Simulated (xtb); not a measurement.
**GeH2Cl2: geometry relaxation (part 1 of 3)**

The run: geometry relaxation of GeH2Cl2, SMILES [Cl][GeH2][Cl]. Method and program: GFN1-xTB, ALPB solvent hexadecane (xtb 6.7.1).

Some settings of this run were made unusual or wrong on purpose. The geometry comes from this level: PBE0-D4/def2-TZVP.

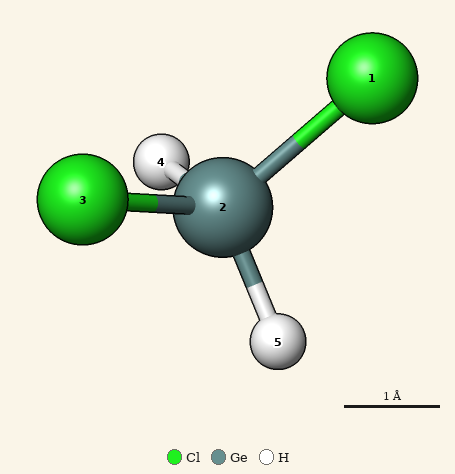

The input geometry (ball-and-stick view, seen at a tilt; atoms are numbered from 1 in the order of the input). Sticks mark near contacts.

## The input (struc.tmol)
```
$coord
     -3.347649829775     -0.298009809853      1.846640368984  cl
      0.051778495815      0.151745007807     -0.295553165891  ge
      2.984633441234     -1.946795853589      1.532567887071  cl
     -0.375866526188     -0.992106215429     -2.912823848498  h
      0.781590725145      2.945894055679     -0.249254875838  h
$end
```

Launched with:
```bash
xtb struc.tmol -o vtight --gfn 1 --ALPB --alpb hexadecane --uhf 0 > xtb.out 2> xtb.err
```

## The program's output
```
* xtb version 6.7.1
   ID    Z sym.   atoms
    1   17 cl     1, 3
    2   32 ge     2
    3    1 h      4, 5

           -------------------------------------------------
          |                Calculation Setup                |
           -------------------------------------------------

          program call               : xtb struc.tmol -o vtight --gfn 1 --ALPB --alpb hexadecane --uhf 0
          coordinate file            : struc.tmol
          omp threads                :                     1

########################################################################
[WARNING] Please study the warnings concerning your input carefully
-1- prog_main_parseArguments: Unknown option '--ALPB' provided
########################################################################

           -------------------------------------------------
          |                 G F N 1 - x T B                 |
           -------------------------------------------------

      * Hamiltonian:
        H0-scaling (s, p, d)           1.850000    2.250000    2.000000
        zeta-weighting                 0.000000
      * Dispersion:
        s8                             2.400000
        a1                             0.630000
        a2                             5.000000
        s9                             0.000000
      * Repulsion:
        kExp                           1.500000
        rExp                           1.000000
      * Coulomb:
        alpha                          2.000000
        third order                    atomic
        anisotropic                    false
      * Halogen bond correction:
        rad-scale                      1.300000
        damping                        0.440000

      * Solvation model:               ALPB
        Solvent                        hexadecane
        Parameter file                 internal GFN1-xTB/ALPB
        Dielectric constant                1.8800E+00
        Reference state                gsolv [1 M gas/solution]
        Free energy shift                  4.2243E-03 Eh       2.6508E+00 kcal/mol
        Temperature                        2.9815E+02 K
        Density                            6.6000E-01 kg/L
        Solvent mass                       8.6180E+01 g/mol
        Interaction kernel             P16
        Born radius scaling (c1)           1.4378E+00
        Born radii integrator          GBOBC
        Born offset                        0.0000E+00 a0       0.0000E+00 AA
        H-bond correction              false
        Ion screening                  false
        Surface tension                    1.0000E-05 Eh       1.5569E+01 dyn/cm
        Grid points                               230 per atom

          ...................................................
          :                      SETUP                      :
          :.................................................:
          :  # basis functions                  34          :
          :  # atomic orbitals                  31          :
          :  # shells                           13          :
          :  # electrons                        20          :
          :  # halogen bonds                     0          :
          :  max. iterations                   250          :
          :  Hamiltonian                  GFN1-xTB          :
          :  restarted?                      false          :
          :  GBSA solvation                   true          :
          :  PC potential                    false          :
          :  electronic temp.          300.0000000     K    :
          :  accuracy                    1.0000000          :
          :  -> integral cutoff          0.2500000E+02      :
          :  -> integral neglect         0.1000000E-07      :
          :  -> SCF convergence          0.1000000E-05 Eh   :
          :  -> wf. convergence          0.2000000E-04 e    :
          :  Broyden damping             0.4000000          :
          :  net charge                          0          :
          :  unpaired electrons                  0          :
          ...................................................

 iter      E             dE          RMSdq      gap      omega  full diag
   1    -11.3725422 -0.113725E+02  0.462E+00    7.56       0.0  T
   2    -11.3759140 -0.337183E-02  0.271E+00    6.96       1.0  T
   3    -11.3423955  0.335185E-01  0.193E+00    7.41       1.0  T
   4    -11.3844206 -0.420251E-01  0.243E-01    7.20       1.0  T
   5    -11.3845279 -0.107291E-03  0.785E-02    7.22       1.0  T
   6    -11.3845619 -0.340221E-04  0.158E-02    7.22       2.8  T
   7    -11.3845636 -0.167279E-05  0.112E-03    7.22      39.9  T
   8    -11.3845636 -0.115286E-07  0.227E-04    7.22     197.4  T
   9    -11.3845636 -0.326898E-09  0.260E-05    7.22    1717.3  T
  10    -11.3845636 -0.571099E-11  0.262E-06    7.22   17068.9  T

   *** convergence criteria satisfied after 10 iterations ***

         #    Occupation            Energy/Eh            Energy/eV
      -------------------------------------------------------------
         1        2.0000           -0.9103321             -24.7714
       ...           ...                  ...                  ...
         4        2.0000           -0.5054825             -13.7549
         5        2.0000           -0.5054121             -13.7530
         6        2.0000           -0.5043129             -13.7231
         7        2.0000           -0.4849233             -13.1954
         8        2.0000           -0.4743358             -12.9073
         9        2.0000           -0.4711905             -12.8217
        10        2.0000           -0.4620956             -12.5743 (HOMO)
        11                         -0.1966591              -5.3514 (LUMO)
        12                         -0.1932227              -5.2579
        13                         -0.1601148              -4.3569
        14                         -0.1582432              -4.3060
        15                         -0.1120481              -3.0490
       ...                                ...                  ...
        31                          0.4973009              13.5322
      -------------------------------------------------------------
                  HL-Gap            0.2654364 Eh            7.2229 eV
             Fermi-level           -0.3293773 Eh           -8.9628 eV

 SCC (total)                   0 d,  0 h,  0 min,  0.004 sec
 SCC setup                      ...        0 min,  0.000 sec (  3.082%)
 Dispersion                     ...        0 min,  0.000 sec (  0.274%)
 classical contributions        ...        0 min,  0.000 sec (  0.096%)
 integral evaluation            ...        0 min,  0.001 sec ( 26.820%)
 iterations                     ...        0 min,  0.001 sec ( 29.396%)
 molecular gradient             ...        0 min,  0.002 sec ( 38.843%)
 printout                       ...        0 min,  0.000 sec (  1.355%)

         :::::::::::::::::::::::::::::::::::::::::::::::::::::
         ::                     SUMMARY                     ::
         :::::::::::::::::::::::::::::::::::::::::::::::::::::
         :: total energy             -11.363795552982 Eh    ::
         :: total w/o Gsasa/hb       -11.359296636504 Eh    ::
         :: gradient norm              0.032898563364 Eh/a0 ::
         :: HOMO-LUMO gap              7.222893286453 eV    ::
         ::.................................................::
         :: SCC energy               -11.384563562922 Eh    ::
         :: -> electrostatic           0.008833978453 Eh    ::
         :: -> Gsolv                  -0.004914869232 Eh    ::
         ::    -> Gelec               -0.000415952754 Eh    ::
         ::    -> Gsasa               -0.008723255693 Eh    ::
         ::    -> Ghb                  0.000000000000 Eh    ::
         ::    -> Gshift               0.004224339215 Eh    ::
         :: repulsion energy           0.022441389080 Eh    ::
         :: dispersion energy         -0.001673379140 Eh    ::
         :: halogen bond corr.         0.000000000000 Eh    ::
         :: add. restraining           0.000000000000 Eh    ::
         :: total charge              -0.000000000000 e     ::
         :::::::::::::::::::::::::::::::::::::::::::::::::::::

      -----------------------------------------------------------
     |                   =====================                   |
     |                        A N C O P T                        |
     |                   =====================                   |
     |               Approximate Normal Coordinate               |
     |                Rational Function Optimizer                |
      -----------------------------------------------------------
      -----------------------------------------------------------
     |                   =====================                   |
     |                        A N C O P T                        |
     |                   =====================                   |
     |               Approximate Normal Coordinate               |
     |                Rational Function Optimizer                |
      -----------------------------------------------------------

          ...................................................
          :                      SETUP                      :
          :.................................................:
          :   optimization level         verytight          :
          :   max. optcycles                   200          :
          :   ANC micro-cycles                  20          :
          :   degrees of freedom                 9          :
          :.................................................:
          :   RF solver                   davidson          :
          :   write xtbopt.log                true          :
          :   linear?                        false          :
          :   energy convergence         0.1000000E-06 Eh   :
          :   grad. convergence          0.2000000E-03 Eh/α :
          :   maxmium RF displ.          1.0000000          :
          :   Hlow (freq-cutoff)         0.1000000E-01      :
          :   Hmax (freq-cutoff)         5.0000000          :
          :   S6 in model hess.         20.0000000          :
          ...................................................

generating ANC from exact Hessian ...
Using Lindh-Hessian (1995)
 Shifting diagonal of input Hessian by    7.6666672518967216E-003
 Lowest  eigenvalues of input Hessian
    0.000000    0.000000    0.000000    0.000000    0.000000    0.000000
    0.010000    0.012342    0.013505    0.015138    0.020118    0.140445
    0.255923    0.352180    0.464656
 Highest eigenvalues
    0.015138    0.020118    0.140445    0.255923    0.352180    0.464656

........................................................................
.............................. CYCLE    1 ..............................
........................................................................

 iter      E             dE          RMSdq      gap      omega  full diag
   1    -11.3845636 -0.113846E+02  0.680E-08    7.22       0.0  T
   2    -11.3845636 -0.106581E-13  0.538E-08    7.22  100000.0  T
   3    -11.3845636  0.710543E-14  0.176E-08    7.22  100000.0  T
     SCC iter.                  ...        0 min,  0.000 sec
     gradient                   ...        0 min,  0.002 sec
 * total energy  :   -11.3637956 Eh     change       -0.7105427E-13 Eh
   gradient norm :     0.0328986 Eh/α   predicted     0.0000000E+00 (-100.00%)
   displ. norm   :     0.3035054 α      lambda       -0.5365529E-02
   maximum displ.:     0.2394200 α      in ANC's #1, #5, #6, ...

........................................................................
.............................. CYCLE    2 ..............................
........................................................................

 iter      E             dE          RMSdq      gap      omega  full diag
   1    -11.3945603 -0.113946E+02  0.138E-01    7.43       0.0  T
   2    -11.3945555  0.480841E-05  0.117E-01    7.40       1.0  T
   3    -11.3946208 -0.652779E-04  0.476E-02    7.43       1.0  T
   4    -11.3946286 -0.778320E-05  0.107E-02    7.42       4.2  T
   5    -11.3946286 -0.106349E-07  0.756E-04    7.42      59.1  T
   6    -11.3946286 -0.256663E-08  0.106E-04    7.42     420.3  T
   7    -11.3946286 -0.192415E-10  0.547E-06    7.42    8180.5  T
     SCC iter.                  ...        0 min,  0.001 sec
     gradient                   ...        0 min,  0.002 sec
 * total energy  :   -11.3664985 Eh     change       -0.2702983E-02 Eh
   gradient norm :     0.0056526 Eh/α   predicted    -0.2929887E-02 (   8.39%)
   displ. norm   :     0.2176840 α      lambda       -0.7755516E-03
   maximum displ.:     0.2107720 α      in ANC's #1, #5, #6, ...
```

The xtb run behind this (5 atoms in its input) took 0.08 s (wall time) on one thread of Intel Xeon 6975P-C (Granite Rapids). The host was shared with other jobs, which can slow a run.
